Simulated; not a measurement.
# Single-point calculation, with input and output: Y2LuN3

- system: Y2LuN3 (P6/mmm, 6 atoms in the cell)
- method: DFT PBE, scalar-relativistic, plane waves, PAW, no spin polarisation

The structure was made by a generator, so it may or may not be a known phase. Figures and captions count atoms from 1; the log counts them from 0 in places.

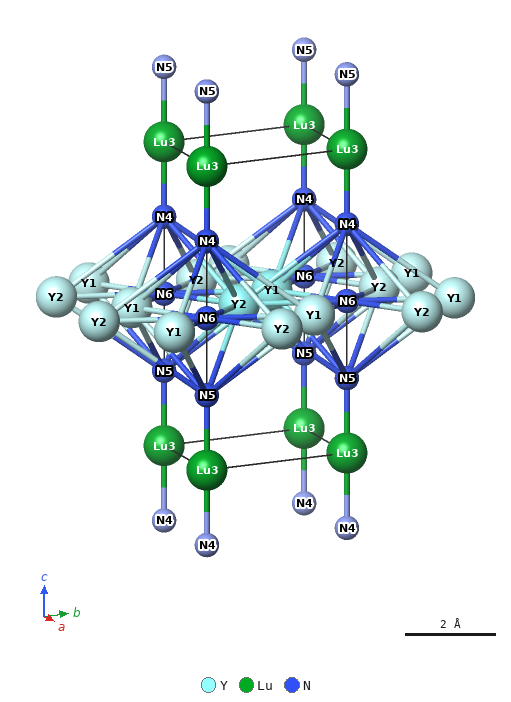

The structure (ball-and-stick view of the cell of the calculation, seen slightly off an axis; neighbours outside the cell are drawn fainter; atoms are numbered from 1 in the order of the input). An atom can appear more than once, as a periodic image.

Input:
```yaml
crystal:
  lattice:
    - [4.28361659, 0.0, 0.0]
    - [-2.14180829, 3.70972079, 0.0]
    - [0.0, 0.0, 6.86480563]
  atoms:
    - { symbol: "Y", position: [0.33333333, 0.66666667, 0.5] }
    - { symbol: "Y", position: [0.66666667, 0.33333333, 0.5] }
    - { symbol: Lu, position: [0.0, 0.0, 0.0] }
    - { symbol: "N", position: [0.0, 0.0, 0.75347212] }
    - { symbol: "N", position: [0.0, 0.0, 0.24652788] }
    - { symbol: "N", position: [0.0, 0.0, 0.5] }
basis:
  ecutwfc: 420
kpoints:
  mp_grid: { grid: [6, 6, 4] }
hamiltonian:
  xc: pbe
scf:
  occupations: { method: gaussian, width: 0.1 }
  lower_state_search: "off"
output:
  forces: true
  stress: true
  eigenvalues: true
```

Launched with:
```bash
dft run input.yaml --threads 1 --pin off --max-ram 2560MiB --backend cpu --events-out ev --progress --plain --runs-dir out
```

The program's output:
```
Engine: dft, x86_64-unknown-linux-gnu
Pseudopotentials: kind: paw
Pseudopotential: Y, paw, valence charge 11, recommended cutoff 420 eV (normal), Y.paw
Pseudopotential: Lu, paw, valence charge 25, recommended cutoff 420 eV (normal), Lu.paw
Pseudopotential: N, paw, valence charge 5, recommended cutoff 420 eV (normal), N.paw
Functional definition: PBE
  parameter kappa = 0.804
  parameter beta = 0.06672455060314922
  exchange = pbe_x(kappa = kappa, mu = beta*pi^2/3)
  correlation = pbe_c(beta = beta)
Crystal: 6 atoms, lattice volume = 109.089 Å³
Basis set: ecut = 420 eV, 2141 PW (Γ), exchange–correlation on 60×60×96 points (8 copies of the dense FFT grid, shifted against one another)
Bands: 38, of which v1, the nominal top of the filled ones, is band 31 counted from 1 (30 counted from 0)
Symmetry: 24 space group operations
Space group: P6/mmm (ITA 191), of the structure as read, at distance tolerance 4.8e-5 Å
k-points: 21 of 144
Non-local potential: Y, projectors of the file, l = 0: 3, l = 1: 2, l = 2: 2, l = 3: 1
Non-local potential: Lu, projectors of the file, l = 0: 3, l = 1: 2, l = 2: 2, l = 3: 3
Non-local potential: N, projectors of the file, l = 0: 2, l = 1: 2, l = 2: 1
PAW form: soft (Blöchl's): semilocal exchange-correlation on the pseudo side does not see the compensation charge
PAW one-centre angular grid: Y, 590 points (default); XC on 64 Gauss nodes
PAW one-centre angular grid: Lu, 590 points (default); XC on 64 Gauss nodes
PAW one-centre angular grid: N, 110 points (default); XC on 64 Gauss nodes
Initial density: superposition of atomic densities (neutral atoms: chi_scale 0, normalization atom), corrected by the library's trained network
Initial wavefunctions: pseudopotential atomic-orbital guess
Functional: x = pbe(κ = 0.804, μ = 0.2195149727645171), c = pbe(β = 0.06672455060314922)
SCF iter   1: F=—  HF=-23571.819317 eV  |F-HF|=—  |Δ(HF+E_count)|=         —  Δρ=2.58e-2  dr2=1.14e0  ethr=1.77e-3  ⟨swp⟩=7.2  Hψ=4417  notcnv=0
preconditioner: auto → LDOS  [metal: Δε(μ)=0.016 eV  Ē_g=10.438 eV  σ=0.100 eV  W_gap=0.09  n_scr=22 (ndim 8)  ℏωp=24.3 eV  f_vac=0.024  D(μ)=3.21/eV (n_scr^D=22)  β→1.0]
SCF iter   2: F=—  HF=-23571.990916 eV  |F-HF|=—  |Δ(HF+E_count)|=   1.72e-1  Δρ=2.68e-2  dr2=9.87e-1  ethr=1.77e-3  ⟨swp⟩=4.0  Hψ=1958  notcnv=0  defer=25
preconditioner: auto → Kerker (q_TF=auto, 2.483 Å⁻¹)  [metal: Δε(μ)=0.034 eV  Ē_g=11.009 eV  σ=0.100 eV  W_gap=0.19  n_scr=22 (ndim 8)  ℏωp=24.3 eV  f_vac=0.000  D(μ)=4.24/eV (n_scr^D=34)  β→0.5]
SCF iter   3: F=—  HF=-23571.658851 eV  |F-HF|=—  |Δ(HF+E_count)|=   3.32e-1  Δρ=7.21e-3  dr2=6.68e-2  ethr=1.59e-3  ⟨swp⟩=3.0  Hψ=1732  notcnv=0  defer=28
SCF iter   4: F=—  HF=-23571.653405 eV  |F-HF|=—  |Δ(HF+E_count)|=   5.45e-3  Δρ=3.57e-3  dr2=1.73e-2  ethr=1.08e-4  ⟨swp⟩=2.0  Hψ=1427  notcnv=0  defer=26
SCF iter   5: F=—  HF=-23571.653979 eV  |F-HF|=—  |Δ(HF+E_count)|=   5.75e-4  Δρ=6.99e-4  dr2=5.41e-4  ethr=2.79e-5  ⟨swp⟩=2.0  Hψ=1084  notcnv=0  defer=26
SCF iter   6: F=—  HF=-23571.654014 eV  |F-HF|=—  |Δ(HF+E_count)|=   3.48e-5  Δρ=1.98e-4  dr2=8.18e-5  ethr=8.72e-7  ⟨swp⟩=2.0  Hψ=1382  notcnv=0  defer=26
SCF iter   7: F=—  HF=-23571.653931 eV  |F-HF|=—  |Δ(HF+E_count)|=   8.33e-5  Δρ=8.42e-5  dr2=1.03e-5  ethr=1.32e-7  ⟨swp⟩=2.0  Hψ=1249  notcnv=0  defer=27
SCF iter   8: F=—  HF=-23571.653934 eV  |F-HF|=—  |Δ(HF+E_count)|=   3.00e-6  Δρ=2.99e-5  dr2=1.26e-6  ethr=1.66e-8  ⟨swp⟩=2.1  Hψ=1370  notcnv=0  defer=27
SCF iter   9: F=—  HF=-23571.653934 eV  |F-HF|=—  |Δ(HF+E_count)|=   3.45e-7  Δρ=8.44e-6  dr2=1.00e-7  ethr=2.03e-9  ⟨swp⟩=2.0  Hψ=1254  notcnv=0  defer=27
SCF iter  10: F=-23571.653934 eV  HF=-23571.653934 eV  |F-HF|=1.12e-8  |Δ(HF+E_count)|=   3.29e-8  Δρ=3.28e-6  dr2=1.12e-8  ethr=1.61e-10  ⟨swp⟩=13.6  Hψ=4900  notcnv=0
SCF 1 converged in 10 iterations: F = -23571.653934 eV  dr2 = 1.12e-8
  greatest PAW one-centre occupation: 0.999 electrons in one spin orbital (limit 2), on the Lu atom at site 2 (counted from 0), in its partial waves of l = 0
```

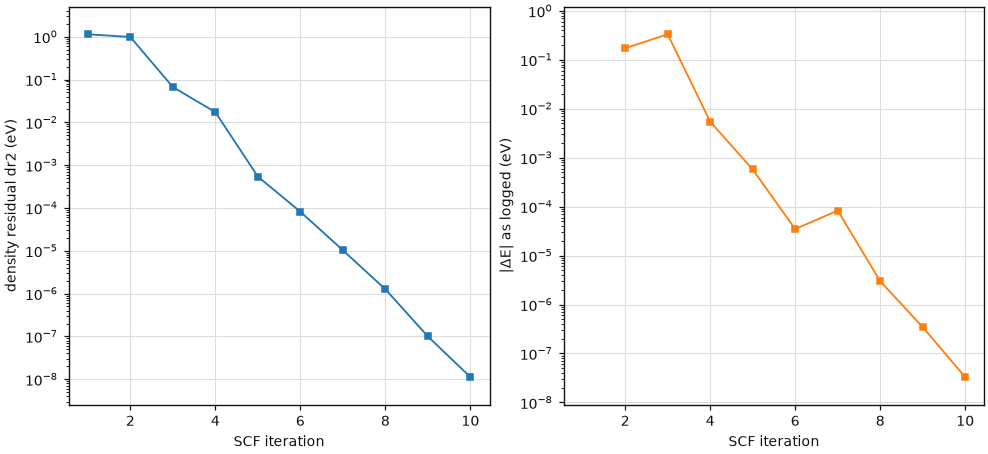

Convergence of the self-consistent field: density residual dr2 and size of the energy change against the SCF iteration. The residual falls at every step.

```
SCF converged after 10 iterations
Free energy (F): -23571.653934 eV
Harris-Foulkes:  -23571.653934 eV  (|F-HF|=1.12e-8)
Internal energy: -23571.635828 eV  (E = F + TS)
E sigma→0 (E₀):  -23571.644881 eV
Entropy (-TS):   -0.018107 eV (-3.018 meV/atom)
Fermi energy:    11.157788 eV
--- Per-component energies (eV) ---
  E_band       = -260.719242
  E_kinetic    = 1455.126051
  E_local      = -10058.999295  (includes V_loc(G=0)·N_el)
  E_nonlocal   = 815.857125
  E_hartree    = 4120.959111
  E_xc         = -755.270006
  E_vxc        = -899.448572  (∫ρ·V_xc dr)
  E_paw        = -13407.149043  (= ΣΔE_a)
  E_vpaw       = 184.832499  (= ΣTr[D̂ρ^β])
  E_aug_tail   = 0.000277  (compensation charges beyond the density's cutoff)
  E_ewald      = -5742.160047
  E_smearing   = -0.018107  (= −TS)
  E_closure    = 0.000000  (closes the sum)
  Σ components = -23571.653934   (vs F -23571.653934, Δ=0.00e0)
--- Forces (eV/Å), atoms counted from 1 ---
  atom   1  Y      0.00000000    -0.00000000     0.00000000
  atom   2  Y     -0.00000000     0.00000000     0.00000000
  atom   3  Lu     0.00000000     0.00000000     0.00000000
  atom   4  N     -0.00000000     0.00000000   -10.60563105
  atom   5  N      0.00000000     0.00000000    10.60563105
  atom   6  N      0.00000000    -0.00000000     0.00000000
  max |Σ_I F_I| component: 1.78e-15 eV/Å
--- Stress (GPa, compression-positive) ---
        9.172434      -0.000000       0.000000
       -0.000000       9.172434       0.000000
        0.000000       0.000000      49.197457
  P = ⅓ Tr σ = 22.5141 GPa (225.141 kbar)
--- Band table (eV; the first three rows and the last of 21) ---
  k-point 0: bands = ["-44.9408", "-32.7737", "-31.2299", "-17.7519", "-15.4623", "-15.4623", "-13.9829", "-13.9829", "-12.5610", "-11.3194", "-10.8703", "-10.8703", "-6.5366", "-2.2604", "-1.9444", "5.1691", "5.2048", "5.2048", "6.0995", "6.0995", "6.1650", "6.1650", "6.2469", "6.2651", "6.8413", "6.8413", "7.8235", "8.3347", "9.4776", "10.1841", "10.1841", "10.8720", "10.8720", "12.7541", "13.6011", "13.6011", "13.6045", "13.7768"]
  k-point 1: bands = ["-44.9408", "-32.7737", "-31.2299", "-17.7517", "-15.4623", "-15.4623", "-13.9829", "-13.9829", "-12.5648", "-11.3194", "-10.8704", "-10.8704", "-6.3522", "-3.6341", "-0.2062", "4.7666", "5.2192", "5.2192", "5.8067", "5.8067", "6.1653", "6.1653", "6.2148", "6.2470", "6.2651", "7.4417", "7.4417", "8.5211", "9.6401", "9.6401", "10.8269", "10.8269", "11.5234", "11.7042", "13.4378", "13.7714", "13.7714", "14.4357"]
  k-point 2: bands = ["-44.9408", "-32.7737", "-31.2299", "-17.7516", "-15.4622", "-15.4622", "-13.9829", "-13.9829", "-12.5686", "-11.3195", "-10.8705", "-10.8705", "-6.0942", "-4.3441", "1.2038", "3.5707", "5.2408", "5.2408", "5.6254", "5.6254", "5.7512", "6.1656", "6.1656", "6.2470", "6.2651", "8.4043", "8.4043", "8.6438", "8.6438", "8.7316", "10.7847", "10.7847", "11.0242", "12.7880", "13.9713", "13.9713", "14.2772", "14.3845"]
  k-point 20: bands = ["-44.9400", "-32.0506", "-32.0506", "-17.7484", "-15.4873", "-15.4873", "-14.6378", "-12.3747", "-12.3747", "-11.9546", "-11.9546", "-10.0339", "-5.6903", "-4.4156", "1.3525", "3.3987", "5.3774", "5.3774", "5.5808", "5.5808", "5.8264", "6.1683", "6.1683", "6.2502", "6.2604", "7.9455", "7.9455", "8.2588", "8.2588", "10.4693", "10.6761", "11.7120", "11.7120", "12.6909", "12.6909", "13.4692", "13.4692", "13.5285"]
```

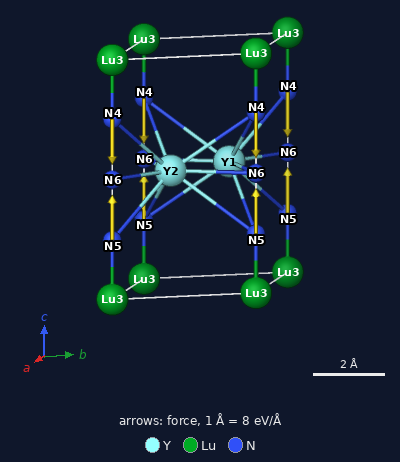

Forces on the atoms as yellow arrows (ball-and-stick view of the cell of the calculation, seen slightly off an axis; atoms are numbered from 1 in the order of the input). The largest act on N4, N5 (10.61 eV/Å). The geometry is not a stationary point of this energy.

Summary:

| quantity | value |
| --- | --- |
| outcome | converged |
| space group (tolerance 0.01 Å) | P6/mmm (191) |
| electrons treated | 62 |
| free energy | −23571.6539 eV |
| Fermi energy | 11.158 eV |
| gap on the k-point mesh | none (metallic) |
| pressure | 22.51 GPa |
| largest force (length of the vector) | 10.606 eV/Å |
| hardware | 1 thread of Intel Xeon @ 2.50GHz (Skylake/Cascade Lake), 189 GiB of memory available, shared host |
| wall time | 12 s |
| peak memory | 0.43 GiB |
